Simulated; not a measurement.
# TiC (model cell, started as layered BN type): from the cell to its phonons, part 2 of 2

The cell of TiC (model cell, started as layered BN type) is at rest. What are its phonons? After the zone centre comes a 3×3×4 q mesh on a 15×15×12 k mesh.

DFT PBE, scalar-relativistic, plane waves, PAW.

So far. Step 2 (Modes at Γ): Before it was imposed, the acoustic sum rule was missed by 8.9e-5 eV/Å². Small misses are needed for a sound result but don't prove that mesh and cutoff are converged. The lowest optical mode is real, 292 cm⁻¹.

The structure was built from a prototype and need not be the compound's stable phase.

## (3) Response at finite wavevector (continued)

The partial phonon density of states has structure finer than the step of the table below, so its rows give means over 50 cm⁻¹, whole bins alone (the curve runs from -10 to 727 cm⁻¹). Peaks (cm⁻¹: height): C 564.7: 0.0822, 685.2: 0.0262; Ti 244.9: 0.0282, 319.1: 0.0302, 379.3: 0.0226, 564.7: 0.00645.

Phonopy on the run's constants, 19x19x13 mesh, Gaussian sigma 5.3 cm-1. Interpolated from a 3×3×4 q mesh. The partial phonon density of states by wavenumber; means over each step; values in 1/cm⁻¹/cell:

```
wavenumber (cm⁻¹)        C       Ti
               50   2.9e-4  0.00113
              100   9.2e-4  0.00384
              150  0.00151  0.00754
              200  0.00181   0.0133
              250  0.00160   0.0231
              300  0.00130   0.0247
              350   9.2e-4   0.0198
              400   8.6e-4   0.0175
              450  0.00121   9.5e-4
              500  0.00863  0.00101
              550   0.0581  0.00487
              600   0.0107   7.8e-4
              650   0.0215  0.00117
              700   0.0106   3.1e-4
```

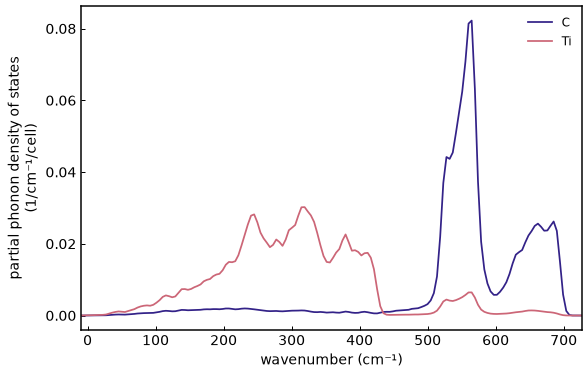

Partial phonon density of states, plotted against wavenumber.

Harmonic thermodynamic functions per atom, from the density of states. Interpolated from a 3×3×4 q mesh. Thermodynamic functions, by row:

| T (K) | F_vib (meV/atom) | S (J/mol-atom/K) | C_V (J/mol-atom/K) |
| --- | --- | --- | --- |
| 0 | 80.05 | 0 | 0 |
| 50 | 80 | 0.344 | 0.927 |
| 100 | 79.46 | 1.977 | 4.474 |
| 200 | 74.63 | 7.618 | 12.41 |
| 300 | 63.54 | 13.71 | 17.45 |
| 400 | 46.46 | 19.14 | 20.16 |
| 500 | 24.14 | 23.81 | 21.68 |
| 600 | -2.69 | 27.86 | 22.6 |
| 700 | -33.42 | 31.39 | 23.18 |
| 800 | -67.6 | 34.51 | 23.57 |
| 900 | -104.8 | 37.3 | 23.85 |
| 1000 | -144.8 | 39.83 | 24.05 |

Harmonic mean-square displacement, third of the trace. Interpolated from a 3×3×4 q mesh. Mean square displacements, by row:

```
T (K)  Ti1 U_eq (Å²)  Ti2 U_eq (Å²)  C3 U_eq (Å²)  C4 U_eq (Å²)
    0        0.00138        0.00138       0.00282       0.00282
  100        0.00178        0.00178       0.00319       0.00319
  300        0.00363        0.00363       0.00483       0.00483
  600        0.00686        0.00686       0.00818       0.00818
```

Symmetry leaves 9 wavevectors to solve. The lowest mode among them, the acoustic zeros apart, lies at q = (0, 0.333, 0) and is real, 85.0 cm⁻¹.

## (4) Another isotope, element C, natural mass 12.011 amu

An isotope changes the mass and not the force constants, so no new electronic calculation is needed; the shifts show which modes move this element.

The same force constants with the mass of C changed from 12.011 to 13.003 u (phonopy, no LO-TO term). Both lists are sorted by frequency; levels can cross, so a row need not hold one and the same mode. Modes under 3 cm⁻¹ are left out. Isotope shifts, by row, the first 40 of 45 rows:

```
         q  rank  natural mass (cm⁻¹)  changed mass (cm⁻¹)
     0 0 0     4                291.7                282.7
     0 0 0     5                309.9                309.4
     0 0 0     6                309.9                309.4
     0 0 0     7                377.7                377.7
     0 0 0     8                561.1                540.2
     0 0 0     9                561.1                540.2
     0 0 0    10                579.8                557.3
     0 0 0    11                589.6                571.3
     0 0 0    12                589.6                571.3
  0 0 0.25     1                112.5                111.7
  0 0 0.25     2                112.5                111.7
  0 0 0.25     3                198.2                197.2
  0 0 0.25     4                  285                284.1
  0 0 0.25     5                  285                284.1
  0 0 0.25     6                372.3                372.2
  0 0 0.25     7                547.9                529.4
  0 0 0.25     8                565.7                545.4
  0 0 0.25     9                565.7                545.4
  0 0 0.25    10                575.9                557.6
  0 0 0.25    11                575.9                557.6
  0 0 0.25    12                605.6                582.2
  0 0 -0.5     1                212.2                  211
  0 0 -0.5     2                212.2                  211
  0 0 -0.5     3                212.2                  211
  0 0 -0.5     4                212.2                  211
  0 0 -0.5     5                324.1                323.3
  0 0 -0.5     6                324.1                323.3
  0 0 -0.5     7                568.3                549.2
  0 0 -0.5     8                568.3                549.2
  0 0 -0.5     9                568.3                549.2
  0 0 -0.5    10                568.3                549.2
  0 0 -0.5    11                633.4                610.3
  0 0 -0.5    12                633.4                610.3
0 0.3333 0     1                84.95                 84.2
0 0.3333 0     2                191.5                190.5
0 0.3333 0     3                256.3                255.2
0 0.3333 0     4                328.2                327.8
0 0.3333 0     5                349.4                349.2
0 0.3333 0     6                350.4                350.4
0 0.3333 0     7                472.6                456.6
```

A mode of this element alone would shift by -3.89 %. The highest zone-centre frequency without the field goes from 589.6 to 571.3 cm⁻¹ (-3.1 %). The product of the frequency ratios over all optical modes at Γ is 0.808; the product rule, (m/m′)^(3k/2) (M′/M)^(3/2) with k = 2 such atoms and M the mass of the cell, gives 0.808.

## (5) Isotope substitution, element Ti, natural mass 47.867 amu

The same for Ti, from 47.87 to 49.94 u.

A mode of this element alone would shift by -2.10 %. The highest zone-centre frequency without the field goes from 589.6 to 587.1 cm⁻¹ (-0.4 %). The product of the frequency ratios over all optical modes at Γ is 0.927; the product rule, (m/m′)^(3k/2) (M′/M)^(3/2) with k = 2 such atoms and M the mass of the cell, gives 0.927.

## (6) Outcome

```yaml
space_group_within_0p01_a: P6_3/mmc
volume_per_atom: 12.1 Å³
electronic_character: no gap on this mesh
highest_optical_mode_at_the_zone_centre_no_lo_to_term: 590 cm⁻¹
lowest_optical_zone_centre_mode: 292 cm⁻¹
lowest_mode_on_the_q_mesh_acoustic_modes_at_gamma_apart: 85.0 cm⁻¹
highest_frequency_on_the_path_or_at_a_solved_wavevector: 696 cm⁻¹
zero_point_energy_per_atom: 80.0 meV
heat_capacity_at_300_k: 17.4 J/(mol atoms K)
vibrational_entropy_at_300_k: 13.7 J/(mol atoms K)
debye_temperature_second_moment: 858 K
imaginary_modes_on_the_3x3x4_q_mesh: none
```

The structure is a minimum as far as tested: no mode is imaginary at the 9 irreducible wavevectors of the 3×3×4 mesh, and the softest away from the acoustic zeros lies at 85 cm⁻¹. The optical modes at Γ span 292 to 590 cm⁻¹. The highest mode in this list at Γ, 589.6 cm⁻¹, is mostly motion of C (80 % of the kinetic energy). With no gap, or one that is small against the smearing, the frequencies hang on the k mesh and the smearing, most of all near Kohn anomalies. The starting cell was built on a prototype and not taken from a measurement, so the phase need not exist. These are harmonic frequencies at zero temperature: anharmonic shifts, linewidths and thermal expansion are left out.

Measured cost: 16 min on 4 threads of Intel Xeon 6975P-C (Granite Rapids), shared host (DFPT phonons, PBE, TiC, 4 atoms, k-mesh 15×15×12, cutoff 420 eV, q-mesh 3×3×4).

[Logs are printed without paths, hosts, clocks, repeated set-up lines and the standing remarks that a program may print on its own settings, such as how far it seeks lower states.]

[Hosts, paths, dates, database ids (printed as entryN), source tags and the programs' standing remarks are cut or masked in the printed files.]
